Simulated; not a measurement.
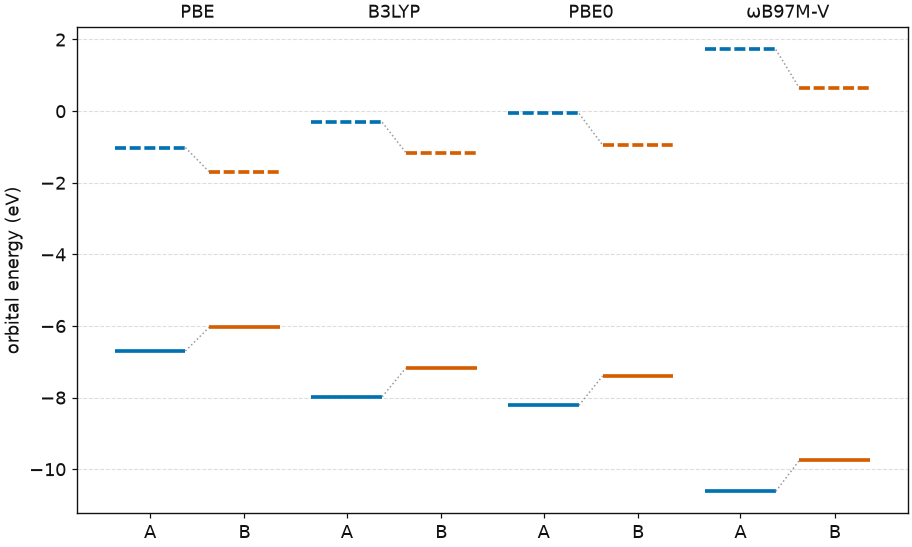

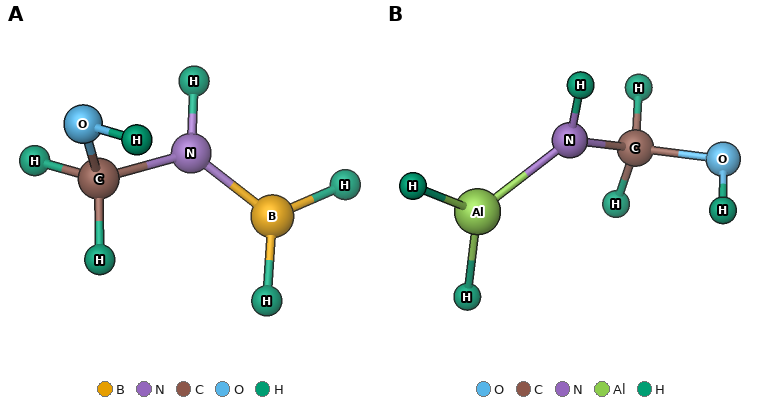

One change: A, CH₆BNO (SMILES BNCO), becomes B, CH₆AlNO (SMILES OC[NH][AlH2]). BH₂ on N is replaced by AlH₂. HOMO (solid) and LUMO (dashed) computed in def2-TZVPP at PBE0-D4/def2-TZVP geometries, both minima by their frequencies, gas phase. Empty levels above zero depend strongly on the basis.

Question: What does the change do to HOMO and LUMO?

Answer: PBE: the HOMO rises by 0.66 eV, the LUMO falls by 0.67 eV, and the separation goes from 5.68 to 4.35 eV. B3LYP: the HOMO rises by 0.80 eV, the LUMO falls by 0.84 eV, and the separation goes from 7.66 to 6.02 eV. PBE0: the HOMO rises by 0.82 eV, the LUMO falls by 0.88 eV, and the separation goes from 8.15 to 6.45 eV. ωB97M-V: the HOMO rises by 0.87 eV, the LUMO falls by 1.08 eV, and the separation goes from 12.34 to 10.39 eV.

Question: Do the functionals agree on the effect?

Answer: They agree on the direction for both levels; the HOMO shift lies between 0.66 and 0.87 eV and the LUMO shift between −1.08 and −0.67 eV, while the separations themselves differ by up to 6.7 eV between functionals.

Note: one conformer of each flexible molecule.
